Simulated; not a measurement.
**Si(111) with Br: bands and core levels**

Wanted: the XPS lines and the band structure of Si(111) with Br.

Calculated with an electronic-structure code; DFT, PBE, plane-wave PAW, default files, scalar-relativistic.

**1. The starting structure**

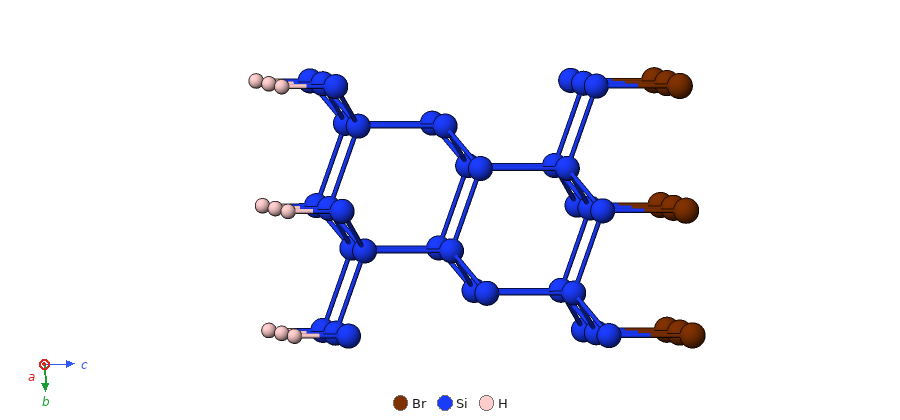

The cell as given, from the side, with the c axis across the page (bromine brown, silicon blue, hydrogen pink). Some periodic images of atoms are drawn too.

The cell holds 32 atoms: 4 Br, 24 Si and 4 H. Cell: a = 7.679 Å, b = 7.679 Å, c = 24.774 Å, α = 90.0°, β = 90.0°, γ = 60.0°. It derives from Si. How the cell was made: terminated face; group: Br; share of top atoms: 1; rest: H; oxygen in back bonds: 0; lower face: H. Regions: ad, 4 atoms (4 Br); L1, 4 atoms (4 Si); L2, 4 atoms (4 Si); L3, 4 atoms (4 Si); mid, 4 atoms (4 Si); rest, 12 atoms (8 Si and 4 H). Vacuum lies along c.

**2. Relaxation**

Levels and vacuum steps follow bond lengths, so the atoms are relaxed first. 12 atoms are held to stand for the bulk. A dipole correction cancels the field between unlike faces.

input.yaml reads:

```yaml
crystal:
  lattice:
    - [7.6791796437, 0.0, 0.0]
    - [3.8395898218, 6.6503646517, 0.0]
    - [0.0, 0.0, 24.7737769138]
  atoms:
    - { symbol: Br, position: [0.0, 0.0, 0.717443165] }
    - { symbol: Br, position: [0.5, 0.0, 0.717443165] }
    - { symbol: Br, position: [0.0, 0.5, 0.717443165] }
    - { symbol: Br, position: [0.5, 0.5, 0.717443165] }
    - { symbol: Si, position: [0.0, 0.0, 0.626217672] }
    - { symbol: Si, position: [0.5, 0.0, 0.626217672] }
    - { symbol: Si, position: [0.0, 0.5, 0.626217672] }
    - { symbol: Si, position: [0.5, 0.5, 0.626217672] }
    - { symbol: Si, position: [0.833333333, 0.333333333, 0.594581277] }
    - { symbol: Si, position: [0.333333333, 0.333333333, 0.594581277] }
    - { symbol: Si, position: [0.833333333, 0.833333333, 0.594581277] }
    - { symbol: Si, position: [0.333333333, 0.833333333, 0.594581277] }
    - { symbol: Si, position: [0.833333333, 0.333333333, 0.499672093] }
    - { symbol: Si, position: [0.333333333, 0.333333333, 0.499672093] }
    - { symbol: Si, position: [0.833333333, 0.833333333, 0.499672093] }
    - { symbol: Si, position: [0.333333333, 0.833333333, 0.499672093] }
    - { symbol: Si, position: [0.166666667, 0.166666667, 0.468035698] }
    - { symbol: Si, position: [0.666666667, 0.166666667, 0.468035698] }
    - { symbol: Si, position: [0.166666667, 0.666666667, 0.468035698] }
    - { symbol: Si, position: [0.666666667, 0.666666667, 0.468035698] }
    - { symbol: Si, position: [0.166666667, 0.166666667, 0.373126513] }
    - { symbol: Si, position: [0.666666667, 0.166666667, 0.373126513] }
    - { symbol: Si, position: [0.166666667, 0.666666667, 0.373126513] }
    - { symbol: Si, position: [0.666666667, 0.666666667, 0.373126513] }
    - { symbol: Si, position: [0.0, 0.0, 0.341490118] }
    - { symbol: Si, position: [0.5, 0.0, 0.341490118] }
    - { symbol: Si, position: [0.0, 0.5, 0.341490118] }
    - { symbol: Si, position: [0.5, 0.5, 0.341490118] }
    - { symbol: H, position: [0.0, 0.0, 0.282556835] }
    - { symbol: H, position: [0.5, 0.0, 0.282556835] }
    - { symbol: H, position: [0.0, 0.5, 0.282556835] }
    - { symbol: H, position: [0.5, 0.5, 0.282556835] }
kpoints:
  mp_grid: { grid: [3, 3, 1] }
scf:
  occupations: { method: fermi_dirac, width: 0.02 }
  n_extra_bands: 23
hamiltonian:
  xc: pbe
  pseudopotentials: { kind: paw }
output:
  forces: true
  write_potential: true
  volumetric_format: []
efield:
  axis: 3
  dipole_correction: true
relax:
  f_tol: 0.03
  max_steps: 70
  constraints: [{ sites: [20, 21, 22, 23, 24, 25, 26, 27, 28, 29, 30, 31] }]
```

Command:

```console
$ dft run input.yaml --threads 4 --pin off --max-ram 8192MiB --backend cpu --events-out ev --progress --plain --runs-dir out
```

Numbers of over 12 decimals in the logs are rounded to 6 here.

The program printed:

```text
scf.n_extra_bands = 23 over 64 filled bands (N_el = 128.0): the run solves 87 bands
Engine: dft, x86_64-unknown-linux-gnu
Pseudopotentials: kind: paw
Pseudopotential: Br, paw, valence charge 7, recommended cutoff 420 eV (normal), Br.paw
Pseudopotential: Si, paw, valence charge 4, recommended cutoff 420 eV (normal), Si.paw
Pseudopotential: H, paw, valence charge 1, recommended cutoff 420 eV (normal), H.paw
Functional definition: PBE
  parameter kappa = 0.804
  parameter beta = 0.066725
  exchange = pbe_x(kappa = kappa, mu = beta*pi^2/3)
  correlation = pbe_c(beta = beta)
Crystal: 32 atoms, lattice volume = 1265.181 Å³
Basis set: ecut = 420 eV, 24701 PW (Γ), exchange–correlation on 108×108×360 points (8 copies of the dense FFT grid, shifted against one another)
Bands: 87, of which v1, the nominal top of the filled ones, is band 64 counted from 1 (63 counted from 0)
Symmetry: 24 space group operations
Space group: P3m1 (ITA 156), of the structure as read, at distance tolerance 1.1e-4 Å
k-points: 3 of 9 (time reversal used)
Non-local potential: Br, projectors of the file, l = 0: 2, l = 1: 2, l = 2: 2
Non-local potential: Si, projectors of the file, l = 0: 2, l = 1: 2, l = 2: 2
Non-local potential: H, projectors of the file, l = 0: 2, l = 1: 1
PAW form: soft (Blöchl's): semilocal exchange-correlation on the pseudo side does not see the compensation charge
PAW one-centre angular grid: Br, 110 points (default); XC on 64 Gauss nodes
PAW one-centre angular grid: Si, 110 points (default); XC on 64 Gauss nodes
PAW one-centre angular grid: H, 110 points (default); XC on 64 Gauss nodes
Initial density: superposition of atomic densities (neutral atoms: chi_scale 0, normalization atom), corrected by the library's trained network
Initial wavefunctions: pseudopotential atomic-orbital guess
Functional: x = pbe(κ = 0.804, μ = 0.219515), c = pbe(β = 0.066725)
SCF iter   1: F=—  HF=-26458.490527 eV  |F-HF|=—  |Δ(HF+E_count)|=         —  Δρ=1.82e-3  dr2=4.26e-1  ethr=1.77e-3  p=-0.398 e·Å  D=-5.70e-2 V/Å  ΔV_dip=1.41 eV  dr2_dipole=5.72e-2  V_vac-E_F(+/−)=5.02/3.61 eV  ⟨swp⟩=9.3  Hψ=1551  notcnv=0  defer=6
efield: sawtooth ramp at fractional position 0.9500 (placed from the atoms, in the widest stretch of the axis that holds none; the zero of the levels goes with the place), width 0.1000; the density the first Hamiltonian is built on has a dipole p = -0.398 e·Å; the dipole correction subtracts the counter field D = -5.70e-2 V/Å, which shifts the + side's vacuum level by +1.41 eV against the − side's; the planar-averaged density in the ramp window peaks in size at 5.1e-5 e/Å³
preconditioner: auto → Resta (q_TF=auto, 1.862 Å⁻¹)  ε∞=3.1  [insulator: Δε(μ)=0.934 eV  Ē_g=8.081 eV  σ=0.020 eV  W_gap=1.00  n_scr=134 (ndim 8)  ℏωp=11.8 eV  f_vac=0.462  D(μ)=0.00/eV (n_scr^D=0)  ε∞_Penn≈3.1  vacuum switching on, ρ_ref=4.7e-3 e/Å³]
SCF iter   2: F=—  HF=-26458.435968 eV  |F-HF|=—  |Δ(HF+E_count)|=   5.46e-2  Δρ=7.87e-4  dr2=6.01e-2  ethr=3.33e-4  p=-0.238 e·Å  D=-3.41e-2 V/Å  ΔV_dip=0.84 eV  dr2_dipole=1.33e-2  V_vac-E_F(+/−)=5.01/4.17 eV  ⟨swp⟩=3.0  Hψ=383  notcnv=0  defer=40
SCF iter   3: F=—  HF=-26458.430228 eV  |F-HF|=—  |Δ(HF+E_count)|=   5.74e-3  Δρ=3.87e-4  dr2=3.06e-3  ethr=4.70e-5  p=-0.285 e·Å  D=-4.07e-2 V/Å  ΔV_dip=1.01 eV  dr2_dipole=1.35e-3  V_vac-E_F(+/−)=5.03/4.02 eV  ⟨swp⟩=3.0  Hψ=381  notcnv=0  defer=40
SCF iter   4: F=—  HF=-26458.430761 eV  |F-HF|=—  |Δ(HF+E_count)|=   5.33e-4  Δρ=2.16e-4  dr2=1.46e-3  ethr=2.39e-6  p=-0.258 e·Å  D=-3.69e-2 V/Å  ΔV_dip=0.91 eV  dr2_dipole=8.69e-5  V_vac-E_F(+/−)=4.97/4.06 eV  ⟨swp⟩=2.0  Hψ=453  notcnv=0  defer=40
SCF iter   5: F=—  HF=-26458.431267 eV  |F-HF|=—  |Δ(HF+E_count)|=   5.06e-4  Δρ=6.07e-5  dr2=1.09e-4  ethr=1.14e-6  p=-0.253 e·Å  D=-3.62e-2 V/Å  ΔV_dip=0.90 eV  dr2_dipole=1.80e-5  V_vac-E_F(+/−)=4.96/4.07 eV  ⟨swp⟩=2.3  Hψ=355  notcnv=0  defer=40
SCF iter   6: F=-26458.431320 eV  HF=-26458.431316 eV  |F-HF|=4.10e-6  |Δ(HF+E_count)|=   4.85e-5  Δρ=2.38e-5  dr2=1.12e-5  ethr=1.76e-8  p=-0.248 e·Å  D=-3.55e-2 V/Å  ΔV_dip=0.88 eV  dr2_dipole=3.00e-7  V_vac-E_F(+/−)=4.95/4.08 eV  ⟨swp⟩=11.0  Hψ=2520  notcnv=0
SCF 1 converged in 6 iterations: F = -26458.431320 eV  dr2 = 1.12e-5
  greatest PAW one-centre occupation: 0.918 electrons in one spin orbital (limit 2), on the Br atom at site 3 (counted from 0), in its partial waves of l = 0
relax step   1: F+E_penalty+E_count = -26458.43131981 eV  Δ(F+E_penalty+E_count) = +0.000e0 eV  max|allowed force component| = 2.608e-1 eV/Å  Δτ_max = 0.0000 Å  (6 SCF iters, dr2 threshold 2.25e-5 eV, accepted)
Initial density: handed on by an earlier stage of this run
Initial wavefunctions: those handed on with the density
iter 1 solved again at ethr=1.83e-5 eV; its pass at ethr=3.10e-3 eV (dr2=2.35e-2 eV) is discarded
SCF iter   1: F=—  HF=-26458.457762 eV  |F-HF|=—  |Δ(HF+E_count)|=         —  Δρ=1.63e-3  dr2=2.85e-2  ethr=1.83e-5  p=-0.248 e·Å  D=-3.55e-2 V/Å  ΔV_dip=0.88 eV  dr2_dipole=2.28e-4  V_vac-E_F(+/−)=4.93/4.05 eV  ⟨swp⟩=2.0  Hψ=888  notcnv=0  defer=38
efield: sawtooth ramp at fractional position 0.9500 (handed on by an earlier solve), width 0.1000; the density the first Hamiltonian is built on has a dipole p = -0.248 e·Å; the dipole correction subtracts the counter field D = -3.55e-2 V/Å, which shifts the + side's vacuum level by +0.88 eV against the − side's; the planar-averaged density in the ramp window peaks in size at 1.6e-6 e/Å³
preconditioner: auto → Resta (q_TF=auto, 1.862 Å⁻¹)  ε∞=3.1  [insulator: Δε(μ)=0.972 eV  Ē_g=8.093 eV  σ=0.020 eV  W_gap=1.00  n_scr=134 (ndim 8)  ℏωp=11.8 eV  f_vac=0.461  D(μ)=0.00/eV (n_scr^D=0)  ε∞_Penn≈3.1  vacuum switching on, ρ_ref=4.7e-3 e/Å³]
SCF iter   2: F=—  HF=-26458.453339 eV  |F-HF|=—  |Δ(HF+E_count)|=   4.42e-3  Δρ=8.62e-4  dr2=7.06e-3  ethr=1.83e-5  p=-0.238 e·Å  D=-3.41e-2 V/Å  ΔV_dip=0.84 eV  dr2_dipole=1.04e-4  V_vac-E_F(+/−)=4.89/4.05 eV  ⟨swp⟩=2.7  Hψ=385  notcnv=0  defer=38
SCF iter   3: F=—  HF=-26458.452520 eV  |F-HF|=—  |Δ(HF+E_count)|=   8.19e-4  Δρ=1.75e-4  dr2=9.16e-4  ethr=5.52e-6  p=-0.226 e·Å  D=-3.23e-2 V/Å  ΔV_dip=0.80 eV  dr2_dipole=9.32e-5  V_vac-E_F(+/−)=4.86/4.06 eV  ⟨swp⟩=2.3  Hψ=425  notcnv=0  defer=38
SCF iter   4: F=—  HF=-26458.452283 eV  |F-HF|=—  |Δ(HF+E_count)|=   2.37e-4  Δρ=4.22e-5  dr2=2.11e-4  ethr=7.15e-7  p=-0.231 e·Å  D=-3.31e-2 V/Å  ΔV_dip=0.82 eV  dr2_dipole=1.19e-4  V_vac-E_F(+/−)=4.87/4.05 eV  ⟨swp⟩=2.0  Hψ=333  notcnv=0  defer=38
[...]
SCF iter   3: F=—  HF=-26458.453010 eV  |F-HF|=—  |Δ(HF+E_count)|=   1.67e-4  Δρ=2.37e-5  dr2=1.35e-5  ethr=3.43e-8  p=-0.226 e·Å  D=-3.24e-2 V/Å  ΔV_dip=0.80 eV  dr2_dipole=1.58e-6  V_vac-E_F(+/−)=4.86/4.05 eV  ⟨swp⟩=2.0  Hψ=332  notcnv=0  defer=38
SCF iter   4: F=—  HF=-26458.453010 eV  |F-HF|=—  |Δ(HF+E_count)|=   5.50e-7  Δρ=6.08e-6  dr2=3.56e-6  ethr=1.06e-8  p=-0.227 e·Å  D=-3.25e-2 V/Å  ΔV_dip=0.81 eV  dr2_dipole=2.36e-6  V_vac-E_F(+/−)=4.86/4.05 eV  ⟨swp⟩=2.0  Hψ=366  notcnv=0  defer=38
SCF iter   5: F=—  HF=-26458.453009 eV  |F-HF|=—  |Δ(HF+E_count)|=   4.54e-7  Δρ=2.74e-6  dr2=2.40e-7  ethr=2.78e-9  p=-0.227 e·Å  D=-3.24e-2 V/Å  ΔV_dip=0.80 eV  dr2_dipole=4.69e-8  V_vac-E_F(+/−)=4.86/4.05 eV  ⟨swp⟩=2.0  Hψ=373  notcnv=0  defer=38
SCF iter   6: F=-26458.453009 eV  HF=-26458.453009 eV  |F-HF|=1.42e-8  |Δ(HF+E_count)|=   2.32e-8  Δρ=1.25e-6  dr2=2.69e-8  ethr=7.81e-11  p=-0.227 e·Å  D=-3.24e-2 V/Å  ΔV_dip=0.80 eV  dr2_dipole=9.88e-12  V_vac-E_F(+/−)=4.86/4.05 eV  ⟨swp⟩=9.3  Hψ=1794  notcnv=0
SCF 3 converged in 6 iterations: F = -26458.453009 eV  dr2 = 2.69e-8
relax step   3: F+E_penalty+E_count = -26458.45300949 eV  Δ(F+E_penalty+E_count) = -7.492e-4 eV  max|allowed force component| = 1.025e-2 eV/Å  Δτ_max = 0.0032 Å  (6 SCF iters, accepted)
NSCF: frozen V_eff on 3 k-points
the band table was solved once a step of the walk had ended and its energy, with any forces and stress, was formed, with the checks that follow a solve (1619 applications of the Hamiltonian). They found nothing against the state; the energy, forces and stress were not computed again (output.eigenvalues in the input reference)
WARN: The output density's exchange-correlation potential varies sharply where the density is thin. Do not read a vacuum level from v_tot or v_xc, or from such a field of the output density. On a cell that repeats whose density bears no net charge and no dipole along the vacuum's axis use v_es (v_loc + v_h of the components); under efield.dipole_correction with no amplitude use v_es + v_field, which holds any externa [...]
SCF converged after 6 iterations
Free energy (F): -26458.453009 eV
Harris-Foulkes:  -26458.453009 eV  (|F-HF|=1.42e-8)
Internal energy: -26458.453009 eV  (E = F + TS)
E sigma→0 (E₀):  -26458.453009 eV
Fermi energy:    0.640687 eV
Dipole field:    D = -0.032426 V/Å  (p = -0.226718 e·Å, saw-weighted, corrected)
Work function:   Φ+ = 4.8579 eV   Φ− = 4.0546 eV
Levels:          The Fermi level and band energies are counted from a zero that moves with the ramp; work functions are not
--- Per-component energies (eV) ---
  E_band       = -660.200403
  E_kinetic    = 1557.015387
  E_local      = -32946.853835  (includes V_loc(G=0)·N_el)
  E_nonlocal   = 911.026779
  E_hartree    = 15751.873011
  E_xc         = -2415.566625
  E_vxc        = -1578.427000  (∫ρ·V_xc dr)
  E_paw        = -21296.805136  (= ΣΔE_a)
  E_vpaw       = -109.742218  (= ΣTr[D̂ρ^β])
  E_aug_tail   = -0.004929  (compensation charges beyond the density's cutoff)
  E_efield     = 0.003676  (sawtooth field / dipole correction)
  E_vefield    = 3.029979  (∫n·V_field dr)
  E_ewald      = 11980.858661
  E_smearing   = -0.000000  (= −TS)
  E_closure    = 0.000000  (closes the sum)
  Σ components = -26458.453009   (vs F -26458.453009, Δ=0.00e0)
--- Forces (eV/Å), atoms counted from 1 ---
  atom   1  Br     0.00000000     0.00000000    -0.00128321
  atom   2  Br     0.00000000     0.00000000    -0.00128321
  atom   3  Br     0.00000000     0.00000000    -0.00128321
  atom   4  Br     0.00000000     0.00000000    -0.00128321
  atom   5  Si    -0.00000000    -0.00000000     0.00159359
  atom   6  Si    -0.00000000    -0.00000000     0.00159359
  atom   7  Si    -0.00000000    -0.00000000     0.00159359
  atom   8  Si    -0.00000000    -0.00000000     0.00159359
  atom   9  Si     0.00000000     0.00000000     0.00475295
  atom  10  Si     0.00000000     0.00000000     0.00475295
  atom  11  Si     0.00000000     0.00000000     0.00475295
  atom  12  Si     0.00000000     0.00000000     0.00475295
  atom  13  Si    -0.00000000    -0.00000000    -0.01025353
  atom  14  Si    -0.00000000    -0.00000000    -0.01025353
  atom  15  Si    -0.00000000    -0.00000000    -0.01025353
  atom  16  Si    -0.00000000    -0.00000000    -0.01025353
  atom  17  Si     0.00000000     0.00000000     0.00997267
  atom  18  Si     0.00000000     0.00000000     0.00997267
  atom  19  Si     0.00000000     0.00000000     0.00997267
  atom  20  Si     0.00000000     0.00000000     0.00997267
  atom  21  Si    -0.00000000    -0.00000000    -0.08098553
  atom  22  Si    -0.00000000    -0.00000000    -0.08098553
  atom  23  Si    -0.00000000    -0.00000000    -0.08098553
  atom  24  Si    -0.00000000    -0.00000000    -0.08098553
  atom  25  Si     0.00000000     0.00000000     0.85135581
  atom  26  Si     0.00000000     0.00000000     0.85135581
  atom  27  Si     0.00000000     0.00000000     0.85135581
  atom  28  Si     0.00000000     0.00000000     0.85135581
  atom  29  H     -0.00000000     0.00000000    -0.77517551
  atom  30  H     -0.00000000     0.00000000    -0.77517551
  atom  31  H     -0.00000000     0.00000000    -0.77517551
  atom  32  H     -0.00000000     0.00000000    -0.77517551
  max |Σ_I F_I| component: 9.10e-5 eV/Å
--- Band table (eV) ---
  k-point 0: bands = [... 60 lower, -0.2795, -0.2795, 0.1545, 0.1545, 1.1350, 1.1350, 1.1350, 1.6411, ... 19 higher]
  k-point 1: bands = [... 60 lower, -0.9948, -0.7033, -0.6854, -0.1874, 1.2729, 1.8536, 1.9461, 1.9461, ... 19 higher]
  k-point 2: bands = [... 60 lower, -1.3483, -0.9499, -0.9499, -0.9499, 2.0790, 2.4147, 2.4147, 2.4147, ... 19 higher]
--- Relaxed structure (3 steps of the walk, 3 accepted, 0 SCFs on fresh bases) ---
  F+E_penalty+E_count = -26458.45300949 eV   max|allowed force component| = 1.025e-2 eV/Å
  atoms:
    - { symbol: Br, position: [3.2172240019393186e-19, -1.937790198732628e-19, 0.718196] }
    - { symbol: Br, position: [0.500000, -1.937790198937893e-19, 0.718196] }
    - { symbol: Br, position: [-2.7755575615628914e-17, 0.500000, 0.718196] }
    - { symbol: Br, position: [0.500000, 0.500000, 0.718196] }
    - { symbol: Si, position: [6.406872764321178e-19, -3.858971349133556e-19, 0.627718] }
    - { symbol: Si, position: [0.500000, -3.858971350306835e-19, 0.627718] }
    - { symbol: Si, position: [-2.7755575615628914e-17, 0.500000, 0.627718] }
    - { symbol: Si, position: [0.500000, 0.500000, 0.627718] }
    - { symbol: Si, position: [0.833333, 0.333333, 0.596256] }
    - { symbol: Si, position: [0.333333, 0.333333, 0.596256] }
    - { symbol: Si, position: [0.833333, 0.833333, 0.596256] }
    - { symbol: Si, position: [0.333333, 0.833333, 0.596256] }
    - { symbol: Si, position: [0.833333, 0.333333, 0.500697] }
    - { symbol: Si, position: [0.333333, 0.333333, 0.500697] }
    - { symbol: Si, position: [0.833333, 0.833333, 0.500697] }
    - { symbol: Si, position: [0.333333, 0.833333, 0.500697] }
    - { symbol: Si, position: [0.166667, 0.166667, 0.468397] }
    - { symbol: Si, position: [0.666667, 0.166667, 0.468397] }
    - { symbol: Si, position: [0.166667, 0.666667, 0.468397] }
    - { symbol: Si, position: [0.666667, 0.666667, 0.468397] }
    - { symbol: Si, position: [0.166667, 0.166667, 0.373127] }
    - { symbol: Si, position: [0.666667, 0.166667, 0.373127] }
    - { symbol: Si, position: [0.166667, 0.666667, 0.373127] }
    - { symbol: Si, position: [0.666667, 0.666667, 0.373127] }
    - { symbol: Si, position: [0.0, 0.0, 0.341490118] }
    - { symbol: Si, position: [0.500000, 0.0, 0.341490118] }
    - { symbol: Si, position: [-2.7755575615628914e-17, 0.500000, 0.341490118] }
    - { symbol: Si, position: [0.500000, 0.500000, 0.341490118] }
    - { symbol: H, position: [0.0, 0.0, 0.282557] }
    - { symbol: H, position: [0.500000, 0.0, 0.282557] }
    - { symbol: H, position: [-2.7755575615628914e-17, 0.500000, 0.282557] }
    - { symbol: H, position: [0.500000, 0.500000, 0.282557] }
```

Wall time 21 s (4 threads of Intel Xeon at 2.80GHz (Skylake/Cascade Lake), shared host); peak memory 1.9 GiB.

Step by step:

```
step  energy less that of the first step (eV)  largest force component (eV/Å)
   1                                   0.0000                          0.2608
   2                                  -0.0209                          0.0611
   3                                  -0.0217                          0.0103
```

The run keeps the 24 symmetry operations that it works with, so distortions that break them were not tested.

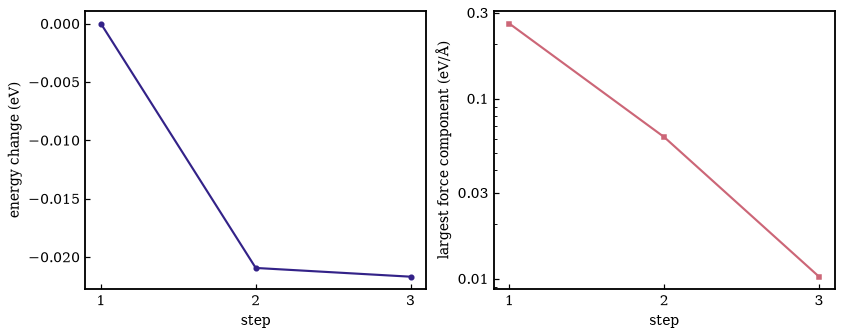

Energy and largest force along the relaxation.

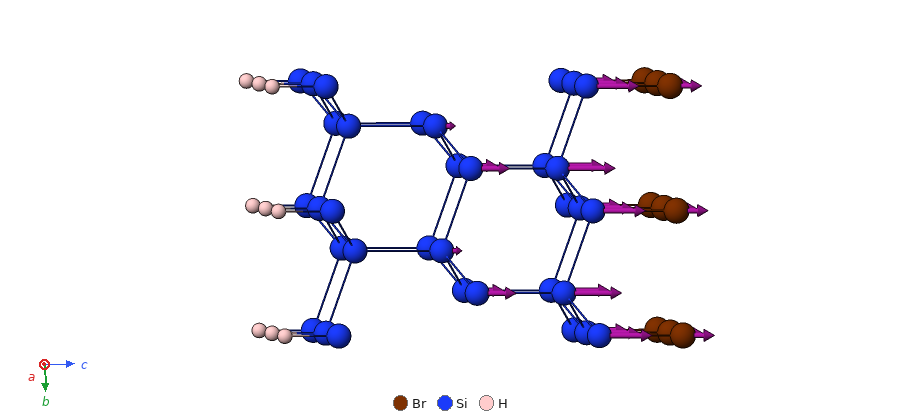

Displacements in the relaxation, exaggerated; the longest in the cell stands for 0.04 Å. Some periodic images of atoms are drawn too.

The atoms that moved most (Å):

```
atom     dx     dy     dz  length
Si12  0.000  0.000  0.041   0.041
Si11  0.000  0.000  0.041   0.041
Si10  0.000  0.000  0.041   0.041
 Si9  0.000  0.000  0.041   0.041
 Si8  0.000  0.000  0.037   0.037
 Si7  0.000  0.000  0.037   0.037
 Si6  0.000  0.000  0.037   0.037
 Si5  0.000  0.000  0.037   0.037
```

Numbers from this step:

```
free energy                                                         : -26458.4530 eV
Fermi energy                                                        : 0.6407 eV
symmetry operations                                                 : 24
gap on the k-mesh                                                   : 0.9805 eV
ionisation potential, upper face                                    : 5.344 eV
upper vacuum level less the lowest empty level (Kohn–Sham affinity) : 4.364 eV
ionisation potential, lower face                                    : 4.541 eV
```

The relaxation ends 0.7 meV an atom lower, with a largest force component of 0.010 eV/Å on the free atoms.

(Continued in part 2 of 4.)

[Logs are printed without paths, hosts, clocks, repeated set-up lines and the standing remarks that a program may print on its own settings, such as how far it seeks lower states.]

[Hosts, paths, dates, database ids (printed as entryN), source tags and the programs' standing remarks are cut or masked in the printed files.]

[Maps of the electrostatic potential energy from the program leave out the sawtooth potential of an applied field or a dipole correction, so their vacuum need not be flat; work functions include it.]
